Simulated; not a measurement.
# I(V) of Ta(100) / 4.5 Å / 3 layers W(100) / 5.5 Å / Ta(100)

Aim: the current through Ta(100) / 4.5 Å / 3 layers W(100) / 5.5 Å / Ta(100) against voltage, with the density solved under bias.

Main program and level: unnamed code; plane-wave DFT, PBE, PAW files; density and current solved under bias between two reservoirs (Landauer), atoms on ideal sites.

### Step 1. Starting point

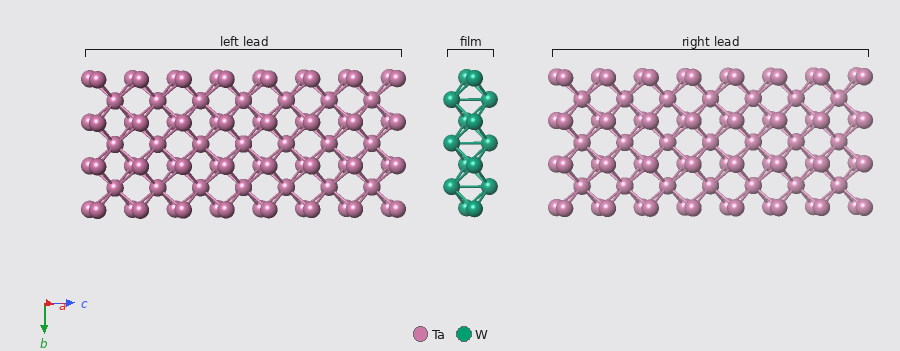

The cell as given, from the side, with the c axis across the page (tantalum pink, tungsten teal). 1×3×1 cells are drawn. Some periodic images of atoms are drawn too.

The cell holds 33 atoms: 30 Ta and 3 W. Cell: a = 3.303 Å, b = 3.303 Å, c = 73.142 Å, α = 90.0°, β = 90.0°, γ = 90.0°. It derives from Ta and W. Regions: left lead, 15 atoms (15 Ta); right lead, 15 atoms (15 Ta); film, 3 atoms (3 W). Vacuum lies along c.

### Step 2. With a voltage probe of 25 meV

The density is solved on a 6×6 mesh with one point along the slab's normal, since vacuum closes the cell; the transmission takes a finer 12×12 mesh, because tunnelling weighs small parts of the zone. The current is taken at 300 K, and the energy step of 0.036 eV resolves that Fermi function; the density is filled with the wider smearing of 0.1 eV, which the coarser mesh needs. The outer part of each lead acts as a reservoir. The middle film gets a voltage probe: a level width of 0.025 eV and a Fermi level of its own, at which no net current enters it.

input.yaml

```yaml
crystal:
  lattice:
    - [3.30256, 0.0, 0.0]
    - [0.0, 3.30256, 0.0]
    - [0.0, 0.0, 73.1421194881]
  atoms:
    - { symbol: Ta, position: [0.0, 0.0, 0.0957040902] }
    - { symbol: Ta, position: [0.5, 0.5, 0.1182804116] }
    - { symbol: Ta, position: [0.0, 0.0, 0.1408567331] }
    - { symbol: Ta, position: [0.5, 0.5, 0.1634330545] }
    - { symbol: Ta, position: [0.0, 0.0, 0.1860093759] }
    - { symbol: Ta, position: [0.5, 0.5, 0.2085856974] }
    - { symbol: Ta, position: [0.0, 0.0, 0.2311620188] }
    - { symbol: Ta, position: [0.5, 0.5, 0.2537383402] }
    - { symbol: Ta, position: [0.0, 0.0, 0.2763146617] }
    - { symbol: Ta, position: [0.5, 0.5, 0.2988909831] }
    - { symbol: Ta, position: [0.0, 0.0, 0.3214673045] }
    - { symbol: Ta, position: [0.5, 0.5, 0.344043626] }
    - { symbol: Ta, position: [0.0, 0.0, 0.3666199474] }
    - { symbol: Ta, position: [0.5, 0.5, 0.3891962688] }
    - { symbol: Ta, position: [0.0, 0.0, 0.4117725903] }
    - { symbol: W, position: [0.5, 0.5, 0.4732966483] }
    - { symbol: W, position: [0.0, 0.0, 0.4931639936] }
    - { symbol: W, position: [0.5, 0.5, 0.5130313389] }
    - { symbol: Ta, position: [0.0, 0.0, 0.5882274097] }
    - { symbol: Ta, position: [0.5, 0.5, 0.6108037312] }
    - { symbol: Ta, position: [0.0, 0.0, 0.6333800526] }
    - { symbol: Ta, position: [0.5, 0.5, 0.655956374] }
    - { symbol: Ta, position: [0.0, 0.0, 0.6785326955] }
    - { symbol: Ta, position: [0.5, 0.5, 0.7011090169] }
    - { symbol: Ta, position: [0.0, 0.0, 0.7236853383] }
    - { symbol: Ta, position: [0.5, 0.5, 0.7462616598] }
    - { symbol: Ta, position: [0.0, 0.0, 0.7688379812] }
    - { symbol: Ta, position: [0.5, 0.5, 0.7914143026] }
    - { symbol: Ta, position: [0.0, 0.0, 0.8139906241] }
    - { symbol: Ta, position: [0.5, 0.5, 0.8365669455] }
    - { symbol: Ta, position: [0.0, 0.0, 0.8591432669] }
    - { symbol: Ta, position: [0.5, 0.5, 0.8817195884] }
    - { symbol: Ta, position: [0.0, 0.0, 0.9042959098] }
kpoints:
  mp_grid: { grid: [6, 6, 1] }
hamiltonian:
  xc: pbe
scf:
  occupations: { method: fermi_dirac, width: 0.1 }
  max_iter: 80
output:
  current_voltage:
    leads: [[6, 8], [24, 26]]
    bias: [0.5]
    kmesh: [12, 12]
    de: 0.036
    electrode_ends: [14, 18]
    voltage_probe: { sites: [15, 17], broadening: 0.025 }
  write_potential: true
  write_density: true
  volumetric_format: npy
```

Command:

```
dft run input.yaml --threads 4 --pin off --max-ram 15360MiB --backend cpu --events-out ev --progress --plain --runs-dir out
```

Numbers of over 12 decimals in the logs are rounded to 6 here.

What it wrote:

```text
Engine: dft, aarch64-unknown-linux-gnu
Pseudopotentials: kind: paw
Pseudopotential: Ta, paw, valence charge 13, recommended cutoff 420 eV (normal), Ta.paw
Pseudopotential: W, paw, valence charge 14, recommended cutoff 420 eV (normal), W.paw
Functional definition: PBE
  parameter kappa = 0.804
  parameter beta = 0.066725
  exchange = pbe_x(kappa = kappa, mu = beta*pi^2/3)
  correlation = pbe_c(beta = beta)
Crystal: 33 atoms, lattice volume = 797.754 Å³
Basis set: ecut = 420 eV, 15749 PW (Γ)
Bands: 260, of which v1, the nominal top of the filled ones, is band 216 counted from 1 (215 counted from 0)
Symmetry: 8 space group operations
Space group: P4mm (ITA 99), of the structure as read, at distance tolerance 9.3e-5 Å
k-points: 10 of 36
Non-local potential: Ta, projectors of the file, l = 0: 3, l = 1: 2, l = 2: 2, l = 3: 1
Non-local potential: W, projectors of the file, l = 0: 3, l = 1: 2, l = 2: 2, l = 3: 1
PAW form: soft (Blöchl's): semilocal exchange-correlation on the pseudo side does not see the compensation charge
PAW one-centre angular grid: Ta, 590 points (default); XC on 64 Gauss nodes
PAW one-centre angular grid: W, 590 points (default); XC on 64 Gauss nodes
Initial density: superposition of atomic densities (neutral atoms: chi_scale 0, normalization atom), corrected by the library's trained network
Initial wavefunctions: pseudopotential atomic-orbital guess
Functional: x = pbe(κ = 0.804, μ = 0.219515), c = pbe(β = 0.066725)
SCF iter   1: F=—  HF=-329110.751373 eV  |F-HF|=—  |Δ(HF+E_count)|=         —  Δρ=1.44e-2  dr2=2.52e2  ethr=1.77e-3  ⟨swp⟩=9.4  Hψ=12736  notcnv=0  defer=13
preconditioner: auto → LDOS  [metal: Δε(μ)=0.013 eV  Ē_g=3.863 eV  σ=0.100 eV  W_gap=0.03  n_scr=204 (ndim 8)  ℏωp=17.0 eV  f_vac=0.189  D(μ)=40.71/eV (n_scr^D=422)  β→1.0]
SCF iter   2: F=—  HF=-329109.755468 eV  |F-HF|=—  |Δ(HF+E_count)|=   9.96e-1  Δρ=3.84e-3  dr2=3.33e0  ethr=1.77e-3  ⟨swp⟩=3.8  Hψ=3517  notcnv=0  defer=24
SCF iter   3: F=—  HF=-329109.720180 eV  |F-HF|=—  |Δ(HF+E_count)|=   3.53e-2  Δρ=1.34e-3  dr2=2.36e-1  ethr=7.72e-4  ⟨swp⟩=2.3  Hψ=2838  notcnv=0  defer=30
SCF iter   4: F=—  HF=-329109.714989 eV  |F-HF|=—  |Δ(HF+E_count)|=   5.19e-3  Δρ=2.63e-4  dr2=3.34e-3  ethr=5.47e-5  ⟨swp⟩=2.0  Hψ=2954  notcnv=0  defer=30
SCF iter   5: F=—  HF=-329109.715054 eV  |F-HF|=—  |Δ(HF+E_count)|=   6.50e-5  Δρ=1.28e-4  dr2=1.02e-3  ethr=7.74e-7  ⟨swp⟩=2.9  Hψ=4290  notcnv=0  defer=30
SCF iter   6: F=—  HF=-329109.715041 eV  |F-HF|=—  |Δ(HF+E_count)|=   1.28e-5  Δρ=3.50e-5  dr2=4.59e-5  ethr=2.37e-7  ⟨swp⟩=2.0  Hψ=3358  notcnv=0  defer=30
SCF iter   7: F=—  HF=-329109.714788 eV  |F-HF|=—  |Δ(HF+E_count)|=   2.53e-4  Δρ=1.14e-5  dr2=7.79e-6  ethr=1.06e-8  ⟨swp⟩=2.7  Hψ=4625  notcnv=0  defer=26
SCF iter   8: F=—  HF=-329109.714788 eV  |F-HF|=—  |Δ(HF+E_count)|=   1.31e-7  Δρ=3.25e-6  dr2=5.06e-7  ethr=1.80e-9  ⟨swp⟩=2.1  Hψ=3493  notcnv=0  defer=26
SCF iter   9: F=-329109.714788 eV  HF=-329109.714788 eV  |F-HF|=1.15e-8  |Δ(HF+E_count)|=   5.26e-8  Δρ=1.25e-6  dr2=2.65e-8  ethr=2.31e-11  ⟨swp⟩=14.9  Hψ=8773  notcnv=0
SCF 1 converged in 9 iterations: F = -329109.714788 eV  dr2 = 2.65e-8
  greatest PAW one-centre occupation: 1.000 electrons in one spin orbital (limit 2), on the W atom at site 16 (counted from 0), in its partial waves of l = 0
bias +0 V, iteration  1: dr2 4.10e-1 eV, mean Fermi level 13.1128 eV
bias +0 V, iteration  2: dr2 4.24e-3 eV, mean Fermi level 13.1114 eV
bias +0 V, iteration  3: dr2 5.09e-4 eV, mean Fermi level 13.1125 eV
bias +0 V, iteration  4: dr2 2.45e-5 eV, mean Fermi level 13.1125 eV
bias +0 V, iteration  5: dr2 2.05e-6 eV, mean Fermi level 13.1126 eV
bias +0 V, iteration  6: dr2 2.25e-7 eV, mean Fermi level 13.1126 eV
bias +0 V, iteration  7: dr2 9.71e-9 eV, mean Fermi level 13.1126 eV
transmission: 154 of 1540 steps passed
transmission: 309 of 1540 steps passed
[...]
transmission: 1540 of 1540 steps passed
bias +0.5 V, iteration  1: dr2 1.89e3 eV, mean Fermi level 13.1262 eV
bias +0.5 V, iteration  2: dr2 1.27e2 eV, mean Fermi level 13.0994 eV
bias +0.5 V, iteration  3: dr2 1.38e0 eV, mean Fermi level 13.1012 eV
bias +0.5 V, iteration  4: dr2 5.29e-3 eV, mean Fermi level 13.0997 eV
bias +0.5 V, iteration  5: dr2 5.71e-4 eV, mean Fermi level 13.0991 eV
bias +0.5 V, iteration  6: dr2 4.82e-5 eV, mean Fermi level 13.0988 eV
bias +0.5 V, iteration  7: dr2 1.71e-5 eV, mean Fermi level 13.0987 eV
bias +0.5 V, iteration  8: dr2 1.25e-6 eV, mean Fermi level 13.0987 eV
bias +0.5 V, iteration  9: dr2 6.74e-8 eV, mean Fermi level 13.0986 eV
transmission: 157 of 1568 steps passed
transmission: 314 of 1568 steps passed
[...]
transmission: 1568 of 1568 steps passed
bias +0.5 V, iteration  1: dr2 3.56e0 eV, mean Fermi level 13.0907 eV
bias +0.5 V, iteration  2: dr2 2.22e-1 eV, mean Fermi level 13.0928 eV
bias +0.5 V, iteration  3: dr2 5.55e-3 eV, mean Fermi level 13.0928 eV
bias +0.5 V, iteration  4: dr2 1.68e-4 eV, mean Fermi level 13.0928 eV
bias +0.5 V, iteration  5: dr2 1.08e-5 eV, mean Fermi level 13.0928 eV
bias +0.5 V, iteration  6: dr2 2.50e-6 eV, mean Fermi level 13.0928 eV
bias +0.5 V, iteration  7: dr2 5.10e-7 eV, mean Fermi level 13.0928 eV
bias +0.5 V, iteration  8: dr2 1.05e-7 eV, mean Fermi level 13.0928 eV
bias +0.5 V, iteration  9: dr2 6.14e-9 eV, mean Fermi level 13.0928 eV
transmission: 157 of 1568 steps passed
transmission: 314 of 1568 steps passed
[...]
transmission: 1568 of 1568 steps passed
bias +0.5 V, iteration  1: dr2 7.32e-1 eV, mean Fermi level 13.0964 eV
bias +0.5 V, iteration  2: dr2 4.10e-2 eV, mean Fermi level 13.0953 eV
bias +0.5 V, iteration  3: dr2 1.23e-3 eV, mean Fermi level 13.0954 eV
bias +0.5 V, iteration  4: dr2 3.37e-5 eV, mean Fermi level 13.0953 eV
bias +0.5 V, iteration  5: dr2 2.03e-6 eV, mean Fermi level 13.0953 eV
bias +0.5 V, iteration  6: dr2 4.05e-7 eV, mean Fermi level 13.0953 eV
bias +0.5 V, iteration  7: dr2 8.38e-8 eV, mean Fermi level 13.0953 eV
transmission: 157 of 1568 steps passed
transmission: 314 of 1568 steps passed
[...]
transmission: 1568 of 1568 steps passed
WARN: The output density's exchange-correlation potential varies sharply where the density is thin. Do not read a vacuum level from v_tot or v_xc, or from such a field of the output density. On a cell that repeats whose density bears no net charge and no dipole along the vacuum's axis use v_es (v_loc + v_h of the components); under efield.dipole_correction with no amplitude use v_es + v_field, which holds any externa [...]
SCF converged after 9 iterations
Free energy (F): -329109.714788 eV
Harris-Foulkes:  -329109.714788 eV  (|F-HF|=1.15e-8)
Internal energy: -329108.220634 eV  (E = F + TS)
E sigma→0 (E₀):  -329108.967711 eV
Entropy (-TS):   -1.494154 eV (-45.277 meV/atom)
Fermi energy:    13.107020 eV
--- Per-component energies (eV) ---
  E_band       = -5930.847594
  E_kinetic    = 12291.128630
  E_local      = -400448.421079  (includes V_loc(G=0)·N_el)
  E_nonlocal   = 450.430868
  E_hartree    = 196172.692518
  E_xc         = -7332.658826
  E_vxc        = -6808.574930  (∫ρ·V_xc dr)
  E_paw        = -277584.486894  (= ΣΔE_a)
  E_vpaw       = -3760.835900  (= ΣTr[D̂ρ^β])
  E_aug_tail   = 0.004224  (compensation charges beyond the density's cutoff)
  E_ewald      = 147343.089925
  E_smearing   = -1.494154  (= −TS)
  E_closure    = 0.000000  (closes the sum)
  Σ components = -329109.714788   (vs F -329109.714788, Δ=0.00e0)
--- Band table (eV; the first three rows and the last of 10) ---
  k-point 0: bands = [... 212 lower, 13.7998, 13.8409, 13.8409, 13.8410, 13.8410, 13.8572, 13.8572, 13.8579, ... 40 higher]
  k-point 1: bands = [... 212 lower, 13.4513, 13.4522, 13.4539, 13.4553, 13.5085, 13.5539, 13.6058, 13.7113, ... 40 higher]
  k-point 2: bands = [... 212 lower, 13.2174, 13.2176, 13.2650, 13.3130, 13.3163, 13.3325, 13.3571, 13.3575, ... 40 higher]
  k-point 9: bands = [... 212 lower, 13.0673, 13.5748, 13.5748, 13.5769, 13.5769, 13.8985, 13.8985, 14.0863, ... 40 higher]
--- Current–voltage curve ---
  leads      : [6, 8] from 7.00 to 30.12 and [24, 26] from 43.02 to 66.14 Å, reservoirs outside 21.71 and 51.43
  electrodes : end at 30.12 and 43.02 Å
  density    : 387 bands, filled at a thermal energy of 1.000e-1 eV; current at 300 K
  bias (V)   current (A)   every other point   every other energy   edges, levels   drop (V)   electrons moved   misfit (meV)   iterations
        +0      0.0000e0            0.0000e0             0.0000e0        0.0000e0     +0.000            0.00e0           77.9   7
      +0.5     2.6987e-6           1.8673e-6            2.6924e-6       8.5428e-9     +0.484           6.65e-3           74.9   25
  At 0 V the conductance is 8.7621e-6 S, 8.0336e13 S/m².
```

The job ended after 36 min (4 threads of Arm Neoverse V1, shared host; peak memory 6.7 GiB).

This step gave:

- free energy: -329109.7148 eV
- energy at zero smearing: -329108.9677 eV
- Fermi energy: 13.11 eV
- conductance at 0 V: 8.03e13 S/m²
- conductance at 0 V per cell: 0.1131 G₀
- current at 0.5 V: 2.70e-6 A
- voltage drop at 0.5 V: 0.4838 V
- cell area: 10.91 Å²
- I/V at the lowest positive bias, per cell: 0.06966 G₀

Cell area 10.907 Å². The current through one cell, I by bias:

| bias (V) | current through one cell, I (μA) |
| --- | --- |
| 0.000 | 0 |
| 0.500 | 2.70 |

Curves for up to five of the biases; the window between the two Fermi levels is ±V/2. Transmission per spin, zone mean against energy, zero at the mean Fermi level; read off at these points:

| energy (eV) | 0 V | 0.5 V |
| --- | --- | --- |
| -0.540 | - | 0.0239 |
| -0.432 | - | 0.0313 |
| -0.288 | 0.0367 | 0.0437 |
| -0.180 | 0.0212 | 0.0214 |
| -0.072 | 0.0354 | 0.0152 |
| 0.000 | 0.0683 | 0.0152 |
| 0.072 | 0.0737 | 0.0339 |
| 0.180 | 0.0788 | 0.0602 |
| 0.288 | 0.0872 | 0.0639 |
| 0.432 | - | 0.0712 |
| 0.540 | - | 0.0797 |

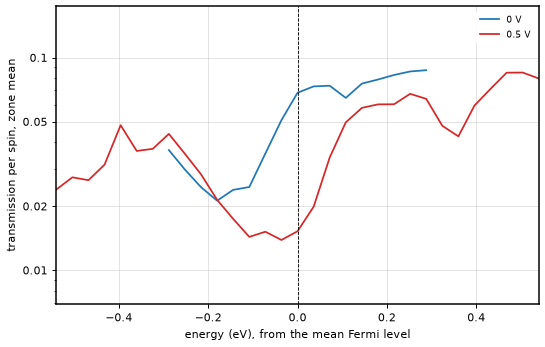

Transmission per spin, zone mean, plotted against energy.

The open channels of the leads at 0 V, zone mean by energy, zero at the Fermi level:

| energy (eV) | channels left | channels right |
| --- | --- | --- |
| -0.288 | 2.97 | 2.97 |
| -0.252 | 2.85 | 2.85 |
| -0.216 | 2.91 | 2.91 |
| -0.180 | 2.97 | 2.97 |
| -0.144 | 2.85 | 2.85 |
| -0.108 | 2.80 | 2.80 |
| -0.072 | 2.77 | 2.77 |
| -0.036 | 2.60 | 2.60 |
| 0.000 | 2.58 | 2.60 |
| 0.036 | 2.49 | 2.49 |
| 0.072 | 2.35 | 2.35 |
| 0.108 | 2.30 | 2.30 |
| 0.144 | 2.30 | 2.30 |
| 0.180 | 2.30 | 2.30 |
| 0.216 | 2.30 | 2.30 |
| 0.252 | 2.13 | 2.13 |
| 0.288 | 2.02 | 2.02 |

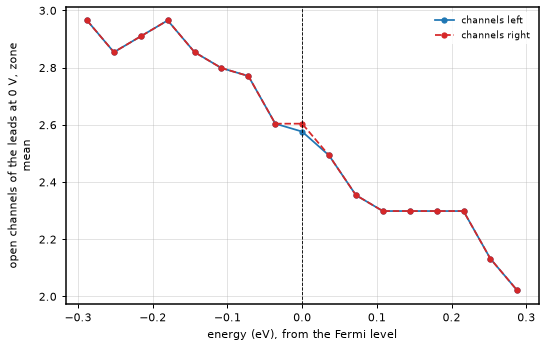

Open channels of the leads at 0 V, zone mean, plotted against energy.

Hartree potential energy less that at 0 V, planar mean, 0.5 V against z:

| z (Å) | Hartree potential energy less that at 0 V, planar mean, 0.5 V (eV) |
| --- | --- |
| 0 | -0.0181 |
| 10 | 0.233 |
| 20 | 0.226 |
| 30 | 0.213 |
| 40 | 0.0277 |
| 50 | -0.258 |
| 60 | -0.268 |
| 70 | -0.185 |

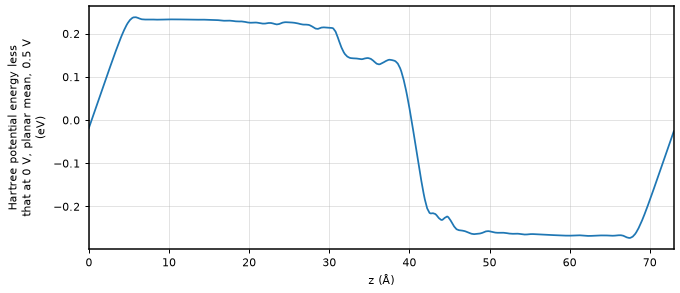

Hartree potential energy less that at 0 V, planar mean, 0.5 V against z.

The biased cycles converged, and the potential of a lead differs from one period to the next by at most 78 meV, more than the few hundredths of an eV wanted.

By hand: at 0.5 V the transmission averages 0.0313 per spin between −V/2 and V/2, so I ≈ G0 T V = 7.748×10⁻⁵ S × 0.0313 × 0.5 V = 1.2e-6 A, against 2.7e-6 A from the program's sum. The listed transmission is the coherent part alone; the rest of the current passes by way of the voltage probe.

(Part 1 of 2 ends here.)

[Logs are printed without paths, hosts, clocks, repeated set-up lines and the standing remarks that a program may print on its own settings, such as how far it seeks lower states.]

[Hosts, paths, dates, database ids (printed as entryN), source tags and the programs' standing remarks are cut or masked in the printed files.]
